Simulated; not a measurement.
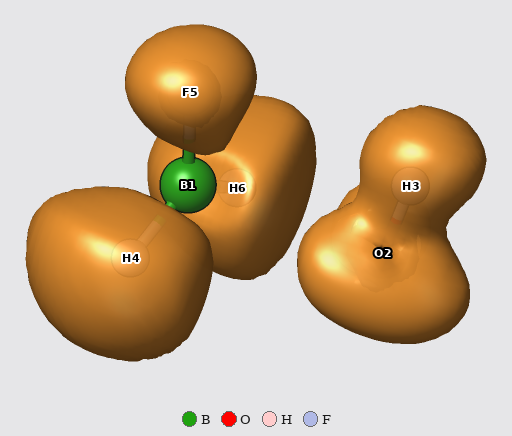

*BFH2···H2O. Isosurface of the electron localisation function at 0.75 (orange), seen at an oblique angle. Core shells and regions of very low density are left out.*

Not at a stationary point (largest force 0.9 eV/Å).

The calculation used an electronic-structure code, RKS B3LYP/def2-SVP.

```csv
atom,x (Å),y (Å),z (Å)
B,0.0628,0.4057,-0.4199
O,0.0002,-0.0022,2.1481
H,-0.9328,-0.2529,2.2240
H,1.0579,-0.1813,-0.7561
F,-1.1164,-0.1252,-0.7083
H,0.0674,1.5036,0.0640
H,-0.0400,0.9332,1.8388
```

Question: Describe the localisation domains.

Answer: At this value the surface marks out two regions around hydrogen nuclei, one region on F in which the atom's valence shell and bonds are merged and one joined region spread over several atoms (H, O), in which their bonds and any lone pairs are merged.

Values along some short contacts:
B1···H7 (2.32 Å): the ELF dips to about 0.05 between them. B–F (1.32 Å): the ELF peaks at about 0.85 between the atoms; a shared but strongly polarised pair.

Time and hardware: the B3LYP/def2-SVP relaxation behind this (7 atoms in its input) took 18 s (wall time) on one thread of Arm Neoverse V1, with a peak memory of 0.13 GiB. The host was shared, so the time is rough. The program was a development build.
